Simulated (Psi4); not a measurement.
## CH2F2O: single-point calculation

CH2F2O, multiplicity 3, computed with B2PLYP/6-31G*, UKS (Psi4 1.11).

The geometry is that of the parent species in another charge or spin state. The geometry comes from this level: PBE0-D4/def2-TZVP.

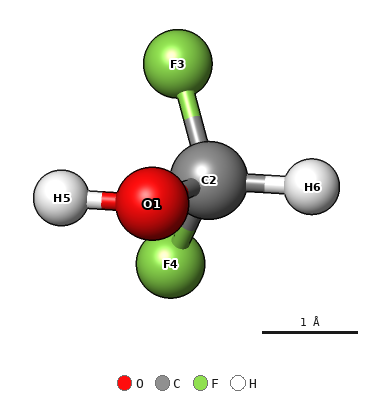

Fig. 1: The input geometry (ball-and-stick view, seen at a tilt; atoms are numbered from 1 in the order of the input). Bond lengths as drawn: C–F 1.36 Å, C–H 1.09 Å, C–O 1.35 Å and H–O 0.97 Å.

## Input file (run.py)
```python
import psi4

psi4.set_memory('1600 MB')
psi4.set_num_threads(1)
psi4.core.set_output_file('run.log', False)

molecule = psi4.geometry("""
0 3
O      0.095100     0.985600    -0.438500
C      0.060600    -0.137800     0.302200
F      0.876300    -1.092500    -0.208200
F     -1.179700    -0.684300     0.315100
H     -0.176600     0.772900    -1.340300
H      0.366200     0.092100     1.323500
units angstrom
symmetry c1
""")

options = {'basis': '6-31G*', 'reference': 'uks', 'puream': True, 'scf_type': 'df', 'num_frozen_docc': 4, 'dft_radial_points': 50, 'dft_spherical_points': 194, 'maxiter': 150}
psi4.set_options(options)

e, wfn = psi4.energy('b2plyp', return_wfn=True)
print(f'b2plyp energy: {e:.10f} Eh')
for k, v in sorted(psi4.core.scalar_variables().items()):
    print(f'{k:45s} {v:18.10f}')
```

Hardware: 1 thread of Intel Xeon (Sapphire Rapids), 16 GiB of memory available, shared host.

Launch command:
```bash
python run.py
```

## The program's output
```
=> Loading Basis Set <=

    Name: 6-31G*
    Role: ORBITAL
    Keyword: BASIS

         ---------------------------------------------------------
                                   SCF
                              UKS Reference
                        1 Threads,   1525 MiB Core
         ---------------------------------------------------------

  ==> Geometry <==

    Molecular point group: c1
    Full point group: C1

    Geometry (in Angstrom), charge = 0, multiplicity = 3:

       Center              X                  Y                   Z               Mass
    ------------   -----------------  -----------------  -----------------  -----------------
         O            0.143987575917     1.261652521351    -0.418305538683    15.994914619570
         C            0.109487575917     0.138252521351     0.322394461317    12.000000000000
         F            0.925187575917    -0.816447478649    -0.188005538683    18.998403162730
         F           -1.130812424083    -0.408247478649     0.335294461317    18.998403162730
         H           -0.127712424083     1.048952521351    -1.320105538683     1.007825032230
         H            0.415087575917     0.368152521351     1.343694461317     1.007825032230

  Running in c1 symmetry.

  Rotational constants: A =      0.34021  B =      0.33663  C =      0.18898 [cm^-1]
  Rotational constants: A =  10199.30429  B =  10091.84519  C =   5665.38696 [MHz]
  Nuclear repulsion =  134.988354426899463

  Charge       = 0
  Multiplicity = 3
  Electrons    = 34
  Nalpha       = 18
  Nbeta        = 16

  ==> Algorithm <==

  SCF Algorithm Type is DF.
  DIIS enabled.
  MOM disabled.
  Fractional occupation disabled.
  Guess Type is SAD.
  Energy threshold   = 1.00e-06
  Density threshold  = 1.00e-06
  Integral threshold = 1.00e-12

  ==> Primary Basis <==

  Basis Set: 6-31G*
    Blend: 6-31G*
    Number of shells: 28
    Number of basis functions: 60
    Number of Cartesian functions: 64
    Spherical Harmonics?: true
    Max angular momentum: 2

  ==> DFT Potential <==

   => LibXC <=

    Version 7.1.2

   => Composite Functional: B2PLYP <=

    B2PLYP Double Hybrid Exchange-Correlation Functional

    Deriv               =              1
    GGA                 =           TRUE
    Meta                =          FALSE

    Exchange Hybrid     =           TRUE
    MP2 Hybrid          =           TRUE

   => Exchange Functionals <=

    0.4700     XC_GGA_X_B88

   => Exact (HF) Exchange <=

    0.5300               HF

   => Correlation Functionals <=

    0.7300     XC_GGA_C_LYP

   => MP2 Correlation <=

    0.2700       MP2

   => LibXC Density Thresholds  <==

    XC_GGA_C_LYP:  1.00E-14
    XC_GGA_X_B88:  1.00E-15

   => Molecular Quadrature <=

    Radial Scheme          =       TREUTLER
    Pruning Scheme         =           NONE
    Nuclear Scheme         =       TREUTLER

    Blocking Scheme        =         OCTREE
    BS radius alpha        =              1
    Pruning alpha          =              1
    Radial Points          =             50
    Spherical Points       =            194
    Total Points           =          56364
    Total Blocks           =            506
    Max Points             =            256
    Max Functions          =             59
    Weights Tolerance      =       1.00E-15

   => Loading Basis Set <=

    Name: (6-31G* AUX)
    Role: JKFIT
    Keyword: DF_BASIS_SCF

  ==> Integral Setup <==

  DFHelper Memory: AOs need 0.010 GiB; user supplied 1.027 GiB.
  SCF_SUBTYPE=INCORE selected. In-core MEM_DF algorithm will be used.
  Using in-core AOs.

  ==> MemDFJK: Density-Fitted J/K Matrices <==

    J tasked:                   Yes
    K tasked:                   Yes
    wK tasked:                   No
    Memory [MiB]:              1051
    Algorithm:                 Core
    Schwarz Cutoff:           1E-12
    Mask sparsity (%):       0.1667
    Fitting Condition:        1E-10

   => Auxiliary Basis Set <=

  Basis Set: (6-31G* AUX)
    Blend: CC-PVDZ-JKFIT
    Number of shells: 114
    Number of basis functions: 326
    Number of Cartesian functions: 374
    Spherical Harmonics?: true
    Max angular momentum: 3

  Cached 100.0% of DFT collocation blocks in 0.091 [GiB].

  Minimum eigenvalue in the overlap matrix is 9.6297301160E-03.
  Reciprocal condition number of the overlap matrix is 2.3282245017E-03.
    Using symmetric orthogonalization.

  ==> Pre-Iterations <==

  SCF Guess: Superposition of Atomic Densities via on-the-fly atomic UHF (no occupation information).

   -------------------------
    Irrep   Nso     Nmo
   -------------------------
     A         60      60
   -------------------------
    Total      60      60
   -------------------------

  ==> Iterations <==

                           Total Energy        Delta E     RMS |[F,P]|

   @DF-UKS iter SAD:  -313.28661461817370   -3.13287e+02   0.00000e+00
   @DF-UKS iter   1:  -313.10733531525881    1.79279e-01   1.03851e-02 DIIS/ADIIS
   @DF-UKS iter   2:  -312.48675547453468    6.20580e-01   2.21862e-02 DIIS/ADIIS
   @DF-UKS iter   3:  -313.24808449440127   -7.61329e-01   3.84828e-03 DIIS/ADIIS
   @DF-UKS iter   4:  -313.27306885529379   -2.49844e-02   1.63540e-03 DIIS/ADIIS
   @DF-UKS iter   5:  -313.27963940578286   -6.57055e-03   6.92540e-04 DIIS/ADIIS
   @DF-UKS iter   6:  -313.28166690364253   -2.02750e-03   6.22177e-04 DIIS/ADIIS
   @DF-UKS iter   7:  -313.28416126215313   -2.49436e-03   6.43900e-04 DIIS/ADIIS
   @DF-UKS iter   8:  -313.28485745822559   -6.96196e-04   6.71511e-04 DIIS/ADIIS
   @DF-UKS iter   9:  -313.28312443541995    1.73302e-03   6.12113e-04 DIIS/ADIIS
   @DF-UKS iter  10:  -313.28393331993811   -8.08885e-04   5.41501e-04 DIIS/ADIIS
   @DF-UKS iter  11:  -313.28502511807380   -1.09180e-03   4.54229e-04 DIIS/ADIIS
   @DF-UKS iter  12:  -313.28556239401917   -5.37276e-04   4.61021e-04 DIIS/ADIIS
   @DF-UKS iter  13:  -313.28548833833474    7.40557e-05   4.19564e-04 DIIS/ADIIS
   @DF-UKS iter  14:  -313.28559947903858   -1.11141e-04   2.51322e-04 DIIS/ADIIS
   @DF-UKS iter  15:  -313.28543042456243    1.69054e-04   2.43433e-04 DIIS/ADIIS
   @DF-UKS iter  16:  -313.28589374766847   -4.63323e-04   1.86433e-04 DIIS/ADIIS
   @DF-UKS iter  17:  -313.28645359693803   -5.59849e-04   8.20469e-05 DIIS
   @DF-UKS iter  18:  -313.28652058661169   -6.69897e-05   3.96633e-05 DIIS
   @DF-UKS iter  19:  -313.28653494622995   -1.43596e-05   2.32664e-05 DIIS
   @DF-UKS iter  20:  -313.28653761195085   -2.66572e-06   1.07086e-05 DIIS
   @DF-UKS iter  21:  -313.28653761769317   -5.74232e-09   5.81298e-06 DIIS
   @DF-UKS iter  22:  -313.28653732054727    2.97146e-07   5.59633e-06 DIIS
   @DF-UKS iter  23:  -313.28653688130066    4.39247e-07   3.64678e-06 DIIS
   @DF-UKS iter  24:  -313.28653669414552    1.87155e-07   2.89309e-06 DIIS
   @DF-UKS iter  25:  -313.28653640647241    2.87673e-07   1.94985e-06 DIIS
   @DF-UKS iter  26:  -313.28653630724045    9.92320e-08   9.47439e-07 DIIS
  Energy and wave function converged.

  ==> Post-Iterations <==

   Electrons on quadrature grid:
      Nalpha   =   17.9999621408 ; deviation = -3.786e-05
      Nbeta    =   15.9999945519 ; deviation = -5.448e-06
      Ntotal   =   33.9999566927 ; deviation = -4.331e-05

   @Spin Contamination Metric:   8.819582986E-03
   @S^2 Expected:                2.000000000E+00
   @S^2 Observed:                2.008819583E+00
   @S   Expected:                1.000000000E+00
   @S   Observed:                1.000000000E+00

    Orbital Energies [Eh]
    ---------------------

    Alpha Occupied:

       1A    -25.473129     2A    -25.473098     3A    -19.836074
       4A    -10.902934     5A     -1.520143     6A     -1.451369
       7A     -1.277633     8A     -0.903656     9A     -0.766404
      10A     -0.728453    11A     -0.717685    12A     -0.632800
      13A     -0.611300    14A     -0.574416    15A     -0.573027
      16A     -0.541871    17A     -0.474004    18A     -0.025986

    Alpha Virtual:

      19A      0.088794    20A      0.179523    21A      0.204856
      22A      0.300192    23A      0.522389    24A      0.528334
      25A      0.606310    26A      0.730657    27A      0.801540
      28A      0.875633    29A      0.971980    30A      0.992804
      31A      1.129467    32A      1.245490    33A      1.249124
      34A      1.265041    35A      1.350347    36A      1.414106
      37A      1.427805    38A      1.432678    39A      1.462923
      40A      1.624798    41A      1.702062    42A      1.805782
      43A      1.823948    44A      1.859637    45A      1.905751
      46A      1.939220    47A      1.985621    48A      2.034064
      49A      2.070035    50A      2.138953    51A      2.241872
      52A      2.285962    53A      2.319262    54A      2.438728
      55A      2.639618    56A      2.733887    57A      2.784724
      58A      2.963015    59A      3.089945    60A      3.124232

    Beta Occupied:

       1A    -25.466001     2A    -25.465977     3A    -19.821664
       4A    -10.892901     5A     -1.500571     6A     -1.430899
       7A     -1.237803     8A     -0.836010     9A     -0.719226
      10A     -0.704412    11A     -0.683088    12A     -0.595982
      13A     -0.576583    14A     -0.559195    15A     -0.487720
      16A     -0.457311

    Beta Virtual:

      17A     -0.302849    18A      0.173022    19A      0.190638
      20A      0.205245    21A      0.228268    22A      0.320958
      23A      0.533910    24A      0.534259    25A      0.624678
      26A      0.790614    27A      0.872852    28A      0.929042
      29A      0.983869    30A      1.014204    31A      1.157258
      32A      1.259156    33A      1.262509    34A      1.269810
      35A      1.371652    36A      1.424100    37A      1.435928
      38A      1.438068    39A      1.479669    40A      1.641679
      41A      1.716939    42A      1.819339    43A      1.831771
      44A      1.870135    45A      1.909919    46A      1.949387
      47A      2.001866    48A      2.044886    49A      2.102469
      50A      2.143126    51A      2.257559    52A      2.309619
      53A      2.339891    54A      2.463345    55A      2.658131
      56A      2.742140    57A      2.808818    58A      2.972778
      59A      3.100178    60A      3.131612

    Final Occupation by Irrep:
              A
    DOCC [    16 ]
    SOCC [     2 ]
    NA   [    18 ]
    NB   [    16 ]

  @DF-UKS Final Energy:  -313.28653630724045

   => Energetics <=

    Nuclear Repulsion Energy =            134.9883544268994626
    One-Electron Energy =                -700.3814633493550446
    Two-Electron Energy =                 269.1456993049337143
    DFT Exchange-Correlation Energy =     -17.0391266897186320
    Empirical Dispersion Energy =           0.0000000000000000
    VV10 Nonlocal Energy =                  0.0000000000000000
    Total Energy =                       -313.2865363072404534

  UHF NO Occupations:
  HONO-2 :   16  A 1.9985461
  HONO-1 :   17  A 1.0000000
  HONO-0 :   18  A 1.0000000
  LUNO+0 :   19  A 0.0014539
  LUNO+1 :   20  A 0.0010907
  LUNO+2 :   21  A 0.0009721
  LUNO+3 :   22  A 0.0006865

Computation Completed

Properties will be evaluated at   0.000000,   0.000000,   0.000000 [a0]

Properties computed using the SCF density matrix

 Multipole Moments:

 ------------------------------------------------------------------------------------
     Multipole            Electronic (a.u.)      Nuclear  (a.u.)        Total (a.u.)
 ------------------------------------------------------------------------------------

 L = 1.  Multiply by 2.5417464519 to convert [e a0] to [Debye]
 Dipole X            :         -0.4675052            0.4640744           -0.0034308
 Dipole Y            :         -2.9207877            2.4898762           -0.4309116
 Dipole Z            :          0.4419334           -0.1188417            0.3230917
 Magnitude           :                                                    0.5385952

 ------------------------------------------------------------------------------------

	total time  =          4 seconds =       0.07 minutes

   => Loading Basis Set <=

    Name: (6-31G* AUX)
    Role: RIFIT
    Keyword: DF_BASIS_MP2

	 --------------------------------------------------------
	                          DF-MP2
	      2nd-Order Density-Fitted Moller-Plesset Theory
	              UMP2 Wavefunction,   1 Threads

	 --------------------------------------------------------

	 --------------------------------------------------------
	                 NBF =    60, NAUX =   252
	 --------------------------------------------------------
	   CLASS    FOCC     OCC    AOCC    AVIR     VIR    FVIR
	   ALPHA       4      18      14      42      42       0
	    BETA       4      16      12      44      44       0
	 --------------------------------------------------------

	-----------------------------------------------------------
	 ==================> DF-MP2 Energies <====================
	-----------------------------------------------------------
	 Reference Energy          =    -313.2865363072404534 [Eh]
	 Singles Energy            =      -0.0000000000000000 [Eh]
	 Same-Spin Energy          =      -0.2447517002749889 [Eh]
	 Opposite-Spin Energy      =      -0.6038125696152168 [Eh]
	 Correlation Energy        =      -0.8485642698902057 [Eh]
	 Total Energy              =    -314.1351005771306859 [Eh]
	-----------------------------------------------------------
	 ================> DF-SCS-MP2 Energies <==================
	-----------------------------------------------------------
	 SCS Same-Spin Scale       =       0.3333333333333333 [-]
	 SCS Opposite-Spin Scale   =       1.2000000000000000 [-]
	 SCS Same-Spin Energy      =      -0.0815839000916630 [Eh]
	 SCS Opposite-Spin Energy  =      -0.7245750835382602 [Eh]
	 SCS Correlation Energy    =      -0.8061589836299231 [Eh]
	 SCS Total Energy          =    -314.0926952908703811 [Eh]
	-----------------------------------------------------------

    B2PLYP Energy Summary
    ---------------------
    DFT Reference Energy                  =  -313.2865363072404534
    Scaled MP2 Correlation                =    -0.2291123528703556
    @Final double-hybrid DFT total energy =  -313.5156486601107986

	total time  =          0 seconds =       0.00 minutes
```

## Results in brief

- outcome: converged
- total energy: −313.515649 hartree
- SCF energy: −313.286536 hartree
- basis functions: 60
- ⟨S²⟩: 2.009
- wall time: 5.7 s
- peak memory: 0.29 GiB
